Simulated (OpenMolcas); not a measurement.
# Run report: C3H9P, single-point calculation (part 1 of 3)

C3H9P, SMILES CP(C)C, computed with CASSCF/ANO-R1, sfX2C (OpenMolcas 26.06).

The geometry comes from this level: PBE0-D4/def2-TZVP.

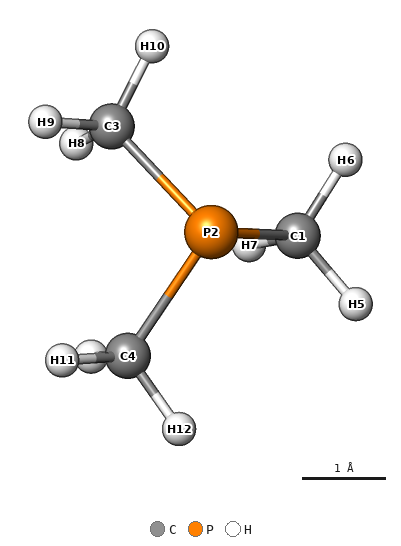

Figure 1. The input geometry (ball-and-stick view, seen at a tilt; atoms are numbered from 1 in the order of the input). Bond lengths as drawn: C–H 1.09 Å and C–P 1.84 Å.

### Input
```
* C3H9P CASSCF
>>> EXPORT MOLCAS_PRINT=2

&GATEWAY
 Coord=geom.xyz
 Basis=ANO-R0
 Group=NoSym

&SEWARD

&RASSCF
 FileOrb=$CurrDir/step1.LocOrb
 Alter=2
 1 18 21
 1 22 28
 Spin=1
 Nactel=2 0 0
 Inactive=20
 Ras2=2
 OrbListing=Nothing
>>> COPY $Project.RunFile RUNFIL1
>>> COPY $Project.RasOrb INPORB

&GATEWAY
 Coord=geom.xyz
 Basis=ANO-R1
 Group=NoSym
 RICD

&SEWARD
>>> COPY $Project.RunFile RUNFIL2

&EXPBAS

&RASSCF
 FileOrb=$Project.ExpOrb
 Spin=1
 Nactel=2 0 0
 Inactive=20
 Ras2=2
 OrbListing=Nothing
 OrbAppear=Compact
```

### File geom.xyz
```
13

C     -0.507790     1.424650    -0.580040
P      0.643680    -0.007310    -0.657580
C      1.189840    -0.047290     1.098130
C     -0.581430    -1.378500    -0.620880
H     -1.049120     1.509250    -1.524840
H      0.063540     2.345260    -0.442500
H     -1.231580     1.332100     0.235540
H      0.346870    -0.034330     1.795870
H      1.781570    -0.947920     1.275770
H      1.829630     0.814300     1.301040
H     -0.059240    -2.331710    -0.513300
H     -1.127530    -1.405300    -1.566340
H     -1.298440    -1.273200     0.199130
```

Machine: 1 thread of Intel Xeon @ 2.50GHz (Skylake/Cascade Lake), 176 GiB of memory available, shared host.

Command:
```bash
export MOLCAS_MEM=1860
pymolcas step2.inp > step2.log
```

### What the program printed
```
--- Start Module: gateway ---

                                              &GATEWAY

                       available to each process: 1.9 GB of memory, 1 thread

++    Symmetry information:
      ---------------------

                    Character Table for C1

                             E
                    a        1  x, y, xy, Rz, z, xz, Ry, yz, Rx, I
--

++    Basis set information:
      ----------------------

      Basis set label: C.ANO-R...2S1P.

      Electronic valence basis set:
      ------------------
      Associated Effective Charge   6.000000 au
      Associated Actual Charge      6.000000 au
      Nuclear Model: Finite nucleus - Gaussian distribution
        Gaussian exponent, Xi/bohr**(-2):  6.80775E+08

      Shell  nPrim  nBasis  Cartesian Spherical Contaminant
         s      12       2        X
         p       7       1        X

      Basis set label: P.ANO-R...3S2P.

      Electronic valence basis set:
      ------------------
      Associated Effective Charge  15.000000 au
      Associated Actual Charge     15.000000 au
      Nuclear Model: Finite nucleus - Gaussian distribution
        Gaussian exponent, Xi/bohr**(-2):  4.11175E+08

      Shell  nPrim  nBasis  Cartesian Spherical Contaminant
         s      16       3        X
         p      11       2        X

      Basis set label: C.ANO-R...2S1P.

      Electronic valence basis set:
      ------------------
      Associated Effective Charge   6.000000 au
      Associated Actual Charge      6.000000 au
      Nuclear Model: Finite nucleus - Gaussian distribution
        Gaussian exponent, Xi/bohr**(-2):  6.80775E+08

      Shell  nPrim  nBasis  Cartesian Spherical Contaminant
         s      12       2        X
         p       7       1        X

      Basis set label: H.ANO-R...1S.

      Electronic valence basis set:
      ------------------
      Associated Effective Charge   1.000000 au
      Associated Actual Charge      1.000000 au
      Nuclear Model: Finite nucleus - Gaussian distribution
        Gaussian exponent, Xi/bohr**(-2):  2.12482E+09

      Shell  nPrim  nBasis  Cartesian Spherical Contaminant
         s       7       1        X
--

++    Molecular structure info:
      -------------------------

                    ************************************************
                    **** Cartesian Coordinates / bohr, angstrom ****
                    ************************************************

     Center  Label                x              y              z                     x              y              z
        1      C1              -0.959584       2.692198      -1.096117             -0.507790       1.424650      -0.580040
        2      P2               1.216379      -0.013814      -1.242646              0.643680      -0.007310      -0.657580
        3      C3               2.248472      -0.089365       2.075165              1.189840      -0.047290       1.098130
        4      C4              -1.098743      -2.604987      -1.173293             -0.581430      -1.378500      -0.620880
        5      H5              -1.982549       2.852069      -2.881530             -1.049120       1.509250      -1.524840
        6      H6               0.120073       4.431899      -0.836204              0.063540       2.345260      -0.442500
        7      H7              -2.327349       2.517304       0.445106             -1.231580       1.332100       0.235540
        8      H8               0.655489      -0.064874       3.393702              0.346870      -0.034330       1.795870
        9      H9               3.366679      -1.791309       2.410856              1.781570      -0.947920       1.275770
       10      H10              3.457500       1.538804       2.458609              1.829630       0.814300       1.301040
       11      H11             -0.111947      -4.406293      -0.969996             -0.059240      -2.331710      -0.513300
       12      H12             -2.130723      -2.655632      -2.959954             -1.127530      -1.405300      -1.566340
       13      H13             -2.453696      -2.405999       0.376301             -1.298440      -1.273200       0.199130

                    ***************************************
                    *    InterNuclear Distances / bohr    *
                    ***************************************

               1 C1            2 P2            3 C3            4 C4            5 H5            6 H6
    1 C1       0.000000
    2 P2       3.475455        0.000000
    3 C3       5.299599        3.475456        0.000000
    4 C4       5.299575        3.475454        5.299499        0.000000
    5 H5       2.063908        4.596996        7.149993        5.786074        0.000000
    6 H6       2.063922        4.596895        5.783423        7.149609        3.331703        0.000000
    7 H7       2.068027        4.670447        5.512708        5.510586        3.361170        3.361146
    8 H8       5.510752        4.670432        2.068027        5.512437        7.405832        6.196753
    9 H9       7.149633        4.596886        2.063902        5.783442        8.842203        7.733833
   10 H10      5.785933        4.597014        2.063907        7.149900        7.735366        5.510373
   11 H11      7.150033        4.597028        5.786230        2.063928        7.735434        8.842250
   12 H12      5.783143        4.596895        7.149510        2.063905        5.510252        7.733660
   13 H13      5.512894        4.670438        5.510292        2.068027        6.203445        7.406167

               7 H7            8 H8            9 H9           10 H10          11 H11          12 H12
    7 H7       0.000000
    8 H8       4.925362        0.000000
    9 H9       7.406097        3.361118        0.000000
   10 H10      6.202913        3.361167        3.331694        0.000000
   11 H11      7.405857        6.203124        5.510821        7.735662        0.000000
   12 H12      6.196157        7.405670        7.733956        8.842078        3.331696        0.000000
   13 H13      4.925405        4.924694        6.196291        7.405384        3.361172        3.361134

              13 H13
   13 H13      0.000000

                    *******************************************
                    *    InterNuclear Distances / angstrom    *
                    *******************************************

               1 C1            2 P2            3 C3            4 C4            5 H5            6 H6
    1 C1       0.000000
    2 P2       1.839132        0.000000
    3 C3       2.804427        1.839132        0.000000
    4 C4       2.804414        1.839131        2.804374        0.000000
    5 H5       1.092173        2.432625        3.783613        3.061859        0.000000
    6 H6       1.092180        2.432572        3.060456        3.783410        1.763061        0.000000
    7 H7       1.094353        2.471494        2.917200        2.916077        1.778654        1.778642
    8 H8       2.916164        2.471486        1.094353        2.917056        3.918998        3.279180
    9 H9       3.783423        2.432567        1.092170        3.060466        4.679093        4.092568
   10 H10      3.061784        2.432635        1.092173        3.783564        4.093379        2.915964
   11 H11      3.783635        2.432642        3.061941        1.092184        4.093415        4.679117
   12 H12      3.060308        2.432572        3.783358        1.092171        2.915900        4.092477
   13 H13      2.917298        2.471489        2.915921        1.094353        3.282722        3.919175

               7 H7            8 H8            9 H9           10 H10          11 H11          12 H12
    7 H7       0.000000
    8 H8       2.606389        0.000000
    9 H9       3.919138        1.778627        0.000000
   10 H10      3.282440        1.778653        1.763056        0.000000
   11 H11      3.919011        3.282552        2.916201        4.093536        0.000000
   12 H12      3.278865        3.918912        4.092633        4.679026        1.763058        0.000000
   13 H13      2.606412        2.606036        3.278936        3.918760        1.778656        1.778636

              13 H13
   13 H13      0.000000

                    **************************************
                    *    Valence Bond Angles / degree    *
                    **************************************
                          Atom centers                 Phi
                      5 H5       1 C1       6 H6       107.63
                      5 H5       1 C1       7 H7       108.87
                      6 H6       1 C1       7 H7       108.87
                      8 H8       3 C3       9 H9       108.87
                      8 H8       3 C3      10 H10      108.87
                      9 H9       3 C3      10 H10      107.63
                     11 H11      4 C4      12 H12      107.63
                     11 H11      4 C4      13 H13      108.87
                     12 H12      4 C4      13 H13      108.87
--

            Nuclear Potential Energy            177.94867239 au

--- Stop Module: gateway /rc=_RC_ALL_IS_WELL_ ---

--- Start Module: seward ---

                                              &SEWARD

                       available to each process: 1.9 GB of memory, 1 thread

               SEWARD will generate:
                  Multipole Moment integrals up to order  2
                  Kinetic Energy integrals
                  Nuclear Attraction integrals (finite nuclei - Gaussian type)
                  One-Electron Hamiltonian integrals
                  Velocity integrals
                  Relativistic X2C integrals
                  Orbital angular momentum around (  0.5068  -0.0058  -0.5178 )
                  Velocity quadrupole around (  0.5068  -0.0058  -0.5178 )
                  Atomic mean-field integrals
                  Two-Electron Repulsion integrals

                   Integrals are discarded if absolute value <: 1.00E-14
                   Integral cutoff threshold is set to       <: 1.00E-16

            Nuclear Potential Energy            177.94867239 au

      Basis set specifications :
      Symmetry species         a
      Basis functions           33

--- Stop Module: seward /rc=_RC_ALL_IS_WELL_ ---
--- Module seward spent 3 seconds ---

--- Start Module: rasscf ---

                                              &RASSCF

                       available to each process: 1.9 GB of memory, 1 thread

      Header of the ONEINT file:
      --------------------------

      OrdInt status: non-squared

      Cartesian coordinates in angstrom:
      -----------------------------------------------------
      No.  Label        X            Y            Z
      -----------------------------------------------------
       1   C1        -0.50779000   1.42465000  -0.58004000
       2   P2         0.64368000  -0.00731000  -0.65758000
       3   C3         1.18984000  -0.04729000   1.09813000
       4   C4        -0.58143000  -1.37850000  -0.62088000
       5   H5        -1.04912000   1.50925000  -1.52484000
       6   H6         0.06354000   2.34526000  -0.44250000
       7   H7        -1.23158000   1.33210000   0.23554000
       8   H8         0.34687000  -0.03433000   1.79587000
       9   H9         1.78157000  -0.94792000   1.27577000
      10   H10        1.82963000   0.81430000   1.30104000
      11   H11       -0.05924000  -2.33171000  -0.51330000
      12   H12       -1.12753000  -1.40530000  -1.56634000
      13   H13       -1.29844000  -1.27320000   0.19913000
      -----------------------------------------------------
      Nuclear repulsion energy =  177.94867239

++    Wave function specifications:
      -----------------------------

      Number of closed shell electrons          40
      Number of electrons in active shells       2
      Max number of holes in RAS1 space          0
      Max nr of electrons in RAS3 space          0
      Number of inactive orbitals               20
      Number of active orbitals                  2
      Number of secondary orbitals              11
      Spin quantum number                      0.0
      State symmetry                             1
--

++    Orbital specifications:
      -----------------------

      Symmetry species                           1
                                                 a
      Frozen orbitals                            0
      Inactive orbitals                         20
      Active orbitals                            2
      RAS1 orbitals                              0
      RAS2 orbitals                              2
      RAS3 orbitals                              0
      Secondary orbitals                        11
      Deleted orbitals                           0
      Number of basis functions                 33
--

++    CI expansion specifications:
      ----------------------------

      Number of CSFs                             3
      Number of spin combinations                3
      Number of determinants                     4
      Number of root(s) required                 1
      Root chosen for geometry opt.              1
      CI root used                               1

      highest root included in the CI            1
      max. size of the explicit Hamiltonian      3
--

++    Optimization specifications:
      ----------------------------

      RASSCF algorithm: Conventional
      Maximum number of macro iterations       200
      Maximum number of SX iterations          100
      Threshold for RASSCF energy            1.000E-08
      Threshold for max MO rotation          1.000E-01
      Threshold for max BLB element          1.000E-04
      Level shift parameter                  5.000E-01
      Make Quasi-Newton update
--

      The MO-coefficients are taken from the file:
      step1.LocOrb
      Title:Localised orbitals

      Total molecular charge    0.00

      Molecular orbitals exchanged:
        In symmetry  1 :  18  21
        In symmetry  1 :  22  28
```

The OpenMolcas run behind this (13 atoms in its input) needed 20 s (wall time) on one thread of Intel Xeon Platinum 8259CL (Skylake/Cascade Lake). The machine was shared with other jobs, which can slow a run.
